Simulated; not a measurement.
**Run report: GeSiH₆O, geometry relaxation**

- system: GeSiH₆O
- method: RKS PBE0-D4/def2-SVP

The input holds or restrains some coordinates. It belongs to a series of runs on one base structure; here: pulled along the bonds that form and break, towards end B. Figures and captions count atoms from 1; the log counts them from 0 in places.

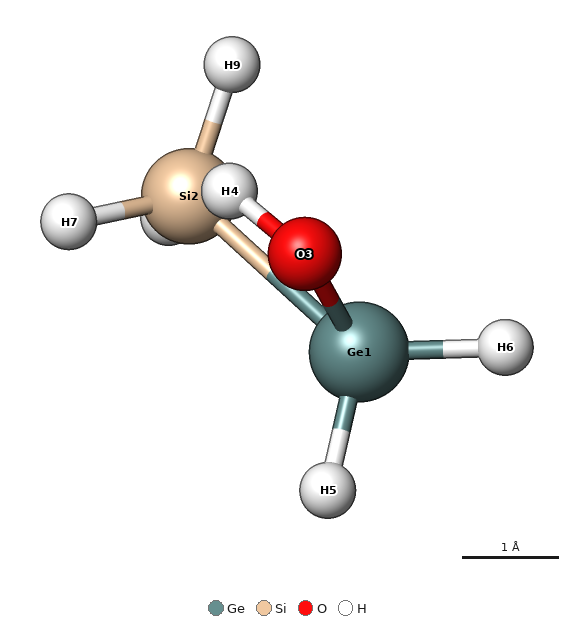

The input geometry (ball-and-stick view, seen at a tilt; atoms are numbered from 1 in the order of the input). Sticks mark near contacts.

Input:
```yaml
crystal:
  periodic: [false, false, false]
  atoms:
    - { symbol: Ge, position_ang: [-0.9781, 0.7652, -0.6958] }
    - { symbol: Si, position_ang: [1.0721, -0.8198, 0.0397] }
    - { symbol: O, position_ang: [-1.1415, 0.699, 1.1134] }
    - { symbol: H, position_ang: [-0.1391, -0.0477, 1.2561] }
    - { symbol: H, position_ang: [-0.7876, 2.2485, -1.063] }
    - { symbol: H, position_ang: [-2.3647, 0.4204, -1.2646] }
    - { symbol: H, position_ang: [1.8951, 0.0166, 0.9263] }
    - { symbol: H, position_ang: [1.923, -1.2943, -1.0534] }
    - { symbol: H, position_ang: [0.5208, -1.9879, 0.7414] }
basis:
  gaussian: { orbitals: def2-SVP }
hamiltonian:
  xc: pbe0
  dispersion: d4
relax:
  f_tol: 0.15
  max_steps: 25
  restrain:
    - { distance: [3, 1], at: 1.42, k: 30.0 }
    - { distance: [0, 1], at: 3.61, k: 30.0 }
    - { distance: [3, 2], at: 2.27, k: 30.0 }
```

Launch command:
```bash
dft run input.yaml --threads 2 --pin off --max-ram 3072MiB --backend cpu --events-out ev --progress --plain --runs-dir out
```

What the program printed:
```
The last accepted step is kept in [file] (removed where the run ends without a failure and the disk answers)
Engine: dft, x86_64-unknown-linux-gnu
Functional definition: PBE0
  parameter a = 0.25
  parameter kappa = 0.804
  parameter beta = 0.06672455060314922
  exchange = (1 - a)*pbe_x(kappa = kappa, mu = beta*pi^2/3) + a*exact_x
  correlation = pbe_c(beta = beta)
982 factors; integrals over basis functions are off by at most 6.1e-4 eV
mean field evaluation 1: about -66509.2154 eV, gradient 5.1e1 eV
mean field evaluation 2: about -66429.6821 eV, gradient 1.6e2 eV
mean field evaluation 4: about -66514.0142 eV, gradient 8.8e0 eV
mean field evaluation 8: about -66514.1483 eV, gradient 4.3e-1 eV
mean field evaluation 16: about -66514.1489 eV, gradient 8.4e-5 eV
mean field -66514.14892538 eV, -2444.3498880984 hartree, gradient 8.3e-5 eV, S^2 0.000000; 0 other end points of the search recorded, 0 dependent functions left out
the calculation of the forces begins
reference -66514.14895206 eV, -2444.3498890789 hartree; 30, 30 occupied and 64, 64 virtual orbitals, 982 factors
relax step   1: F+E_penalty+E_count = -66514.28934278 eV  Δ(F+E_penalty+E_count) = +0.000e0 eV  max|allowed force component| = 5.292e0 eV/Å  E_restraint = 31.15655162 eV  max|allowed force component, restraints' pulls added| = 2.782e1 eV/Å  Δτ_max = 0.0000 Å  (26 SCF iters, accepted)
  distance H 3 - Si 1 = 1.8822 Å
  distance Ge 0 - Si 1 = 2.6938 Å
  distance H 3 - O 2 = 1.2581 Å
these checks for a lower state are left out or cut short: starts, cluster_reference, orbital_swaps, neighbouring_geometries, increment
982 factors; integrals over basis functions are off by at most 5.9e-4 eV
mean field -66511.49900953 eV, -2444.2525054870 hartree, gradient 1.4e-5 eV, S^2 0.000000; 0 other end points of the search recorded, 0 dependent functions left out
the calculation of the forces begins
reference -66511.49903626 eV, -2444.2525064692 hartree; 30, 30 occupied and 64, 64 virtual orbitals, 982 factors
relax step   2: F+E_penalty+E_count = -66511.64264744 eV  Δ(F+E_penalty+E_count) = +2.647e0 eV  max|allowed force component| = 4.805e0 eV/Å  E_restraint = 14.62146488 eV  max|allowed force component, restraints' pulls added| = 1.865e1 eV/Å  Δτ_max = 0.1948 Å  (37 SCF iters, accepted)
  distance H 3 - Si 1 = 1.7355 Å
  distance Ge 0 - Si 1 = 3.0075 Å
  distance H 3 - O 2 = 1.5544 Å
these checks for a lower state are left out or cut short: starts, cluster_reference, orbital_swaps, neighbouring_geometries, increment
982 factors; integrals over basis functions are off by at most 7.1e-4 eV
mean field evaluation 32: about -66509.8059 eV, gradient 2.0e-1 eV
mean field -66509.80787104 eV, -2444.1903572937 hartree, gradient 2.6e-5 eV, S^2 0.000000; 0 other end points of the search recorded, 0 dependent functions left out
the calculation of the forces begins
reference -66509.80789818 eV, -2444.1903582913 hartree; 30, 30 occupied and 64, 64 virtual orbitals, 982 factors
relax step   3: F+E_penalty+E_count = -66509.94654912 eV  Δ(F+E_penalty+E_count) = +1.696e0 eV  max|allowed force component| = 7.975e0 eV/Å  E_restraint = 4.63954923 eV  max|allowed force component, restraints' pulls added| = 1.133e1 eV/Å  Δτ_max = 0.1973 Å  (67 SCF iters, accepted)
  distance H 3 - Si 1 = 1.5944 Å
  distance Ge 0 - Si 1 = 3.2328 Å
  distance H 3 - O 2 = 1.9004 Å
these checks for a lower state are left out or cut short: starts, cluster_reference, orbital_swaps, neighbouring_geometries, increment
982 factors; integrals over basis functions are off by at most 8.9e-4 eV
mean field -66511.27553970 eV, -2444.2442931222 hartree, gradient 1.6e-5 eV, S^2 0.000000; 0 other end points of the search recorded, 0 dependent functions left out
the calculation of the forces begins
reference -66511.27556757 eV, -2444.2442941465 hartree; 30, 30 occupied and 64, 64 virtual orbitals, 982 factors
relax step   4: F+E_penalty+E_count = -66511.40958026 eV  Δ(F+E_penalty+E_count) = -1.463e0 eV  max|allowed force component| = 4.673e0 eV/Å  E_restraint = 0.26543251 eV  max|allowed force component, restraints' pulls added| = 3.753e0 eV/Å  Δτ_max = 0.1950 Å  (38 SCF iters, accepted)
  distance H 3 - Si 1 = 1.4378 Å
  distance Ge 0 - Si 1 = 3.4905 Å
  distance H 3 - O 2 = 2.2144 Å
these checks for a lower state are left out or cut short: starts, cluster_reference, orbital_swaps, neighbouring_geometries, increment
982 factors; integrals over basis functions are off by at most 9.5e-4 eV
mean field -66512.73843129 eV, -2444.2980533964 hartree, gradient 8.0e-6 eV, S^2 0.000000; 0 other end points of the search recorded, 0 dependent functions left out
the calculation of the forces begins
reference -66512.73845990 eV, -2444.2980544478 hartree; 30, 30 occupied and 64, 64 virtual orbitals, 982 factors
relax step   5: F+E_penalty+E_count = -66512.86813850 eV  Δ(F+E_penalty+E_count) = -1.459e0 eV  max|allowed force component| = 2.184e0 eV/Å  E_restraint = 0.03414667 eV  max|allowed force component, restraints' pulls added| = 2.536e0 eV/Å  Δτ_max = 0.1995 Å  (32 SCF iters, accepted)
  distance H 3 - Si 1 = 1.4583 Å
  distance Ge 0 - Si 1 = 3.6336 Å
  distance H 3 - O 2 = 2.2859 Å
these checks for a lower state are left out or cut short: starts, cluster_reference, orbital_swaps, neighbouring_geometries, increment
982 factors; integrals over basis functions are off by at most 9.4e-4 eV
mean field -66513.70280566 eV, -2444.3334935008 hartree, gradient 1.8e-5 eV, S^2 0.000000; 0 other end points of the search recorded, 0 dependent functions left out
the calculation of the forces begins
reference -66513.70283463 eV, -2444.3334945654 hartree; 30, 30 occupied and 64, 64 virtual orbitals, 982 factors
relax step   6: F+E_penalty+E_count = -66513.83097678 eV  Δ(F+E_penalty+E_count) = -9.628e-1 eV  max|allowed force component| = 1.245e0 eV/Å  E_restraint = 0.06189791 eV  max|allowed force component, restraints' pulls added| = 1.549e0 eV/Å  Δτ_max = 0.1928 Å  (29 SCF iters, accepted)
  distance H 3 - Si 1 = 1.4513 Å
  distance Ge 0 - Si 1 = 3.6537 Å
  distance H 3 - O 2 = 2.3052 Å
these checks for a lower state are left out or cut short: starts, cluster_reference, orbital_swaps, neighbouring_geometries, increment
982 factors; integrals over basis functions are off by at most 9.4e-4 eV
mean field evaluation 64: about -66514.1890 eV, gradient 4.2e-4 eV
mean field -66514.18897042 eV, -2444.3513597263 hartree, gradient 1.6e-5 eV, S^2 0.000000; 0 other end points of the search recorded, 0 dependent functions left out
the calculation of the forces begins
reference -66514.18899957 eV, -2444.3513607976 hartree; 30, 30 occupied and 64, 64 virtual orbitals, 982 factors
relax step   7: F+E_penalty+E_count = -66514.31738812 eV  Δ(F+E_penalty+E_count) = -4.864e-1 eV  max|allowed force component| = 6.298e-1 eV/Å  E_restraint = 0.05210385 eV  max|allowed force component, restraints' pulls added| = 1.099e0 eV/Å  Δτ_max = 0.1949 Å  (28 SCF iters, accepted)
  distance H 3 - Si 1 = 1.4620 Å
  distance Ge 0 - Si 1 = 3.6404 Å
  distance H 3 - O 2 = 2.2981 Å
these checks for a lower state are left out or cut short: starts, cluster_reference, orbital_swaps, neighbouring_geometries, increment
982 factors; integrals over basis functions are off by at most 9.5e-4 eV
mean field -66514.25581691 eV, -2444.3538162894 hartree, gradient 1.6e-5 eV, S^2 0.000000; 0 other end points of the search recorded, 0 dependent functions left out
the calculation of the forces begins
reference -66514.25584589 eV, -2444.3538173544 hartree; 30, 30 occupied and 64, 64 virtual orbitals, 982 factors
relax step   8: F+E_penalty+E_count = -66514.38640895 eV  Δ(F+E_penalty+E_count) = -6.902e-2 eV  max|allowed force component| = 7.775e-1 eV/Å  E_restraint = 0.02781909 eV  max|allowed force component, restraints' pulls added| = 6.847e-1 eV/Å  Δτ_max = 0.1993 Å  (28 SCF iters, accepted)
  distance H 3 - Si 1 = 1.4542 Å
  distance Ge 0 - Si 1 = 3.6272 Å
  distance H 3 - O 2 = 2.2897 Å
these checks for a lower state are left out or cut short: starts, cluster_reference, orbital_swaps, neighbouring_geometries, increment
982 factors; integrals over basis functions are off by at most 9.6e-4 eV
mean field -66514.28853608 eV, -2444.3550186967 hartree, gradient 6.7e-5 eV, S^2 0.000000; 0 other end points of the search recorded, 0 dependent functions left out
the calculation of the forces begins
reference -66514.28856488 eV, -2444.3550197553 hartree; 30, 30 occupied and 64, 64 virtual orbitals, 982 factors
relax step   9: F+E_penalty+E_count = -66514.41899740 eV  Δ(F+E_penalty+E_count) = -3.259e-2 eV  max|allowed force component| = 8.362e-1 eV/Å  E_restraint = 0.02361953 eV  max|allowed force component, restraints' pulls added| = 6.016e-2 eV/Å  Δτ_max = 0.0784 Å  (25 SCF iters, accepted)
  distance H 3 - Si 1 = 1.4552 Å
  distance Ge 0 - Si 1 = 3.6098 Å
  distance H 3 - O 2 = 2.2884 Å
```

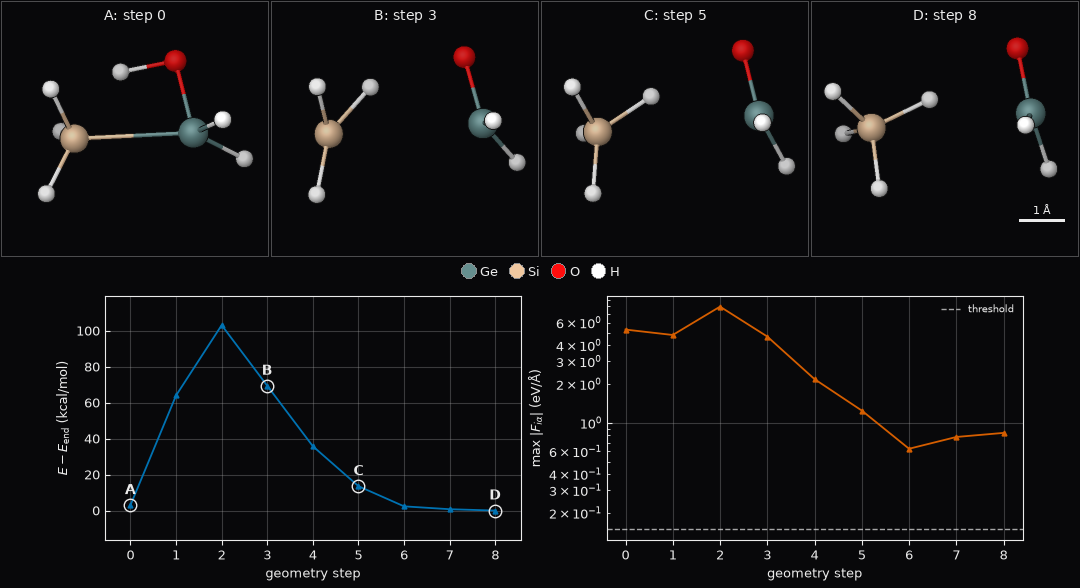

Frames of the restrained relaxation (ball-and-stick view, seen at a tilt) above the curves, on which the letters mark them (the first geometry is step 0 here and step 1 in the log).

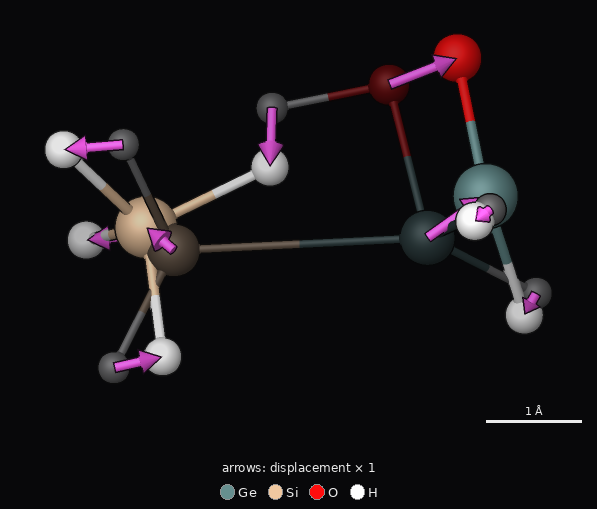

Start (faint) and end (solid) with the displacements as pink arrows, at true length (ball-and-stick view, seen at a tilt). The two geometries are laid on each other by the best rigid fit. The largest move after the best rigid fit is that of O3, 0.77 Å. Largest moves by element: O 0.77 Å, Ge 0.76 Å, H 0.66 Å, Si 0.40 Å. Among the contacts that change: O3–H4 1.258 → 2.288 Å, Ge1–Si2 2.694 → 3.610 Å, Si2–H4 1.882 → 1.455 Å, Ge1–O3 1.818 → 1.634 Å. New bonds form: Si2–H4 (1.88 → 1.46 Å). Among the angles that change: O3–Ge1–H5 106.5° → 123.4°, H5–Ge1–H6 103.8° → 113.3°. After 8 geometry steps the energy has fallen by 2.99 kcal/mol. The largest force component goes from 5.3 to 0.84 eV/Å. (Atoms are counted from 1 in the order of the input.)

```
982 factors; integrals over basis functions are off by at most 9.6e-4 eV
mean field -66514.28853608 eV, -2444.3550186967 hartree, gradient 6.7e-5 eV, S^2 0.000000; 1 other end points of the search recorded, 0 dependent functions left out
the calculation of the forces begins
reference -66514.28856488 eV, -2444.3550197553 hartree; 30, 30 occupied and 64, 64 virtual orbitals, 982 factors
Total energy: -66514.41902620 eV, -2444.3598141205 hartree
Atom 0 at    -1.538906     1.198833    -0.479782 Å, force    -0.042399     0.040265     0.006128 eV/Å
Atom 1 at     1.219980    -0.954349     0.404933 Å, force     0.836213    -0.547295    -0.188229 eV/Å
Atom 2 at    -1.770261     1.171122     1.137113 Å, force    -0.374036     0.276569     0.076818 eV/Å
Atom 3 at     0.029726    -0.148618     0.632028 Å, force    -0.404536     0.243837     0.102639 eV/Å
Atom 4 at    -0.578487     2.183044    -1.184494 Å, force    -0.017618    -0.010187    -0.011161 eV/Å
Atom 5 at    -2.245533     0.231458    -1.454925 Å, force     0.008427     0.012412    -0.012915 eV/Å
Atom 6 at     2.383746    -0.332898     1.098143 Å, force     0.023155     0.022052     0.007265 eV/Å
Atom 7 at     1.499664    -1.011392    -1.065365 Å, force    -0.009756     0.006768     0.008825 eV/Å
Atom 8 at     1.000072    -2.337198     0.912448 Å, force    -0.019449    -0.044420     0.010629 eV/Å
Dipole moment:     0.145040    -0.023226    -0.702782 e Å
```

Trajectory as extended XYZ (Å, eV, eV/Å), 9 frames, from step=1 to step=9:
```
9
Properties=species:S:1:pos:R:3:forces:R:3 step=1 energy=-66514.28934
Ge   -0.9781    0.7652   -0.6958    1.0630  -0.7139   1.1023
Si    1.0721   -0.8198    0.0397   -0.6685   0.7140  -2.5690
O    -1.1415    0.6990    1.1134    4.2259  -3.2485   1.0884
H    -0.1391   -0.0477    1.2561   -5.2923   3.8605   0.5690
H    -0.7876    2.2485   -1.0630    0.4195   0.0375  -0.2519
H    -2.3647    0.4204   -1.2646    0.0806  -0.4641  -0.3059
H     1.8951    0.0166    0.9263    0.0428   0.3346   0.3846
H     1.9230   -1.2943   -1.0534    0.4816  -0.3158  -0.3374
H     0.5208   -1.9879    0.7414   -0.3526  -0.2044   0.3198
9
Properties=species:S:1:pos:R:3:forces:R:3 step=2 energy=-66511.64265
Ge   -1.1214    0.8773   -0.7251    2.7645  -1.9663   2.9527
Si    1.1575   -0.8907    0.1269   -0.9845   1.1199  -3.6047
O    -1.2316    0.7656    1.0989    3.2108  -2.4931   0.5842
H     0.0155   -0.1557    1.2075   -4.8053   3.5696   0.2410
H    -0.7829    2.2687   -1.0714    0.4478   1.2115  -0.6994
H    -2.3860    0.4120   -1.2773   -1.3663  -0.6708  -1.0243
H     1.9048    0.0265    0.9415    0.6599   0.5558   0.9019
H     1.9312   -1.3001   -1.0558    0.4907  -0.3381  -0.1356
H     0.5129   -2.0036    0.7548   -0.4176  -0.9886   0.7842
9
Properties=species:S:1:pos:R:3:forces:R:3 step=3 energy=-66509.94655
Ge   -1.2201    0.9559   -0.7227   -0.5197  -0.0161   7.9755
Si    1.2312   -0.9494    0.1787   -0.2403   0.3228   0.1530
O    -1.3622    0.8580    1.1078    0.2686   0.0179  -4.3473
H     0.1718   -0.2628    1.1526   -1.0936   1.1290  -2.0720
H    -0.7754    2.2951   -1.0874    1.1278   1.1560  -1.2513
H    -2.4154    0.4007   -1.3000   -1.3621  -1.0872  -1.7164
H     1.9202    0.0347    0.9590    1.8379   0.1186   1.0342
H     1.9421   -1.3075   -1.0583   -0.3505   0.3007  -0.6528
H     0.5079   -2.0247    0.7703    0.3320  -1.9417   0.8772
9
Properties=species:S:1:pos:R:3:forces:R:3 step=4 energy=-66511.40958
Ge   -1.3579    1.0574   -0.6294   -0.7740   0.4697   4.6728
Si    1.3075   -1.0106    0.2663    0.8291  -0.3772  -0.3733
O    -1.4940    0.9500    1.0672   -0.0197   0.2823  -2.3601
H     0.3026   -0.3443    1.0497   -2.1929   1.5959  -1.3330
H    -0.7434    2.3124   -1.1180    0.7952   0.6326  -0.8802
H    -2.4372    0.3744   -1.3408   -0.7184  -0.8958  -1.2924
H     1.9751    0.0309    0.9858    2.2894   0.0093   1.0065
H     1.9217   -1.2920   -1.0735   -0.7967   0.5508  -0.2419
H     0.5256   -2.0782    0.7930    0.5880  -2.2678   0.8017
9
Properties=species:S:1:pos:R:3:forces:R:3 step=5 energy=-66512.86814
Ge   -1.4553    1.1380   -0.5573   -0.8630   0.4085   1.5584
Si    1.3409   -1.0292    0.2718   -0.0834  -0.1465   2.1842
O    -1.5920    1.0302    1.0883   -0.1103   0.1941  -0.7206
H     0.2504   -0.3127    0.9230   -1.3242   1.0081  -1.3985
H    -0.7045    2.3389   -1.1581    0.1833  -0.2186  -0.3439
H    -2.4549    0.3237   -1.4015    0.3138  -0.0553  -0.3489
H     2.1585    0.0159    1.0628    0.7521  -1.3323  -0.2245
H     1.8655   -1.2541   -1.0814   -0.3735   0.2956  -0.5526
H     0.5914   -2.2506    0.8523    1.5052  -0.1536  -0.1536
9
Properties=species:S:1:pos:R:3:forces:R:3 step=6 energy=-66513.83098
Ge   -1.4977    1.1649   -0.5122   -0.7123   0.4158   1.2455
Si    1.3121   -1.0125    0.3324    0.4260  -0.3412   0.6794
O    -1.6786    1.0970    1.1328   -0.0824   0.1852  -0.8714
H     0.1592   -0.2456    0.7670   -0.9225   0.7124  -0.9458
H    -0.6963    2.3072   -1.1837    0.1052  -0.2657  -0.1100
H    -2.4155    0.3214   -1.4287    0.2830  -0.0501  -0.1282
H     2.2599   -0.1137    1.0849    0.4538  -0.7834   0.0107
H     1.8125   -1.2210   -1.0695   -0.4287   0.2823   0.0558
H     0.7444   -2.2977    0.8771    0.8779  -0.1554   0.0641
9
Properties=species:S:1:pos:R:3:forces:R:3 step=7 energy=-66514.31739
Ge   -1.5271    1.1864   -0.4814   -0.4960   0.2885   0.5075
Si    1.2710   -0.9835    0.3644    0.6298  -0.5512   0.5053
O    -1.7305    1.1358    1.1495   -0.1843   0.2082  -0.3731
H     0.0776   -0.1740    0.6051   -0.4063   0.3066  -0.4504
H    -0.6681    2.2694   -1.1848    0.0373  -0.2104  -0.0126
H    -2.3716    0.3005   -1.4354    0.2325   0.0103  -0.0055
H     2.3392   -0.2368    1.1127    0.0216  -0.3636  -0.0196
H     1.7253   -1.1658   -1.0422   -0.1929   0.1531  -0.1606
H     0.8841   -2.3320    0.9122    0.3583   0.1585   0.0092
9
Properties=species:S:1:pos:R:3:forces:R:3 step=8 energy=-66514.38641
Ge   -1.5687    1.2208   -0.4588    0.2886  -0.2527  -0.0205
Si    1.2194   -0.9459    0.3709    0.7775  -0.5857   0.1042
O    -1.7647    1.1656    1.1646   -0.4615   0.3659  -0.0315
H     0.0300   -0.1451    0.6135   -0.4447   0.2991  -0.1116
H    -0.5360    2.1459   -1.1632   -0.2151  -0.0011   0.0455
H    -2.2252    0.2018   -1.4335   -0.0286   0.2014   0.0810
H     2.3460   -0.2761    1.0892    0.0284  -0.1363  -0.0030
H     1.5671   -1.0497   -1.0770   -0.0897   0.0724  -0.0722
H     0.9321   -2.3173    0.8943    0.1452   0.0370   0.0081
9
Properties=species:S:1:pos:R:3:forces:R:3 step=9 energy=-66514.41900
Ge   -1.5389    1.1988   -0.4798   -0.0424   0.0403   0.0061
Si    1.2200   -0.9543    0.4049    0.8362  -0.5473  -0.1882
O    -1.7703    1.1711    1.1371   -0.3740   0.2766   0.0768
H     0.0297   -0.1486    0.6320   -0.4045   0.2438   0.1026
H    -0.5785    2.1830   -1.1845   -0.0176  -0.0102  -0.0112
H    -2.2455    0.2315   -1.4549    0.0084   0.0124  -0.0129
H     2.3837   -0.3329    1.0981    0.0232   0.0221   0.0073
H     1.4997   -1.0114   -1.0654   -0.0098   0.0068   0.0088
H     1.0001   -2.3372    0.9124   -0.0194  -0.0444   0.0106
```

Key numbers:

| quantity | value |
| --- | --- |
| outcome | converged under the restraints of the input |
| total energy | −66514.4190 eV |
| mean-field energy | −66514.2886 eV |
| largest force (length of the vector) at the end, held atoms and coordinates included | 1.017 eV/Å |
| hardware | 2 threads of Intel Xeon @ 2.90GHz (Ice Lake), 16 GiB of memory available, shared host |
| wall time | 28 s (CPU time 51 s) |
| peak memory | 0.22 GiB |
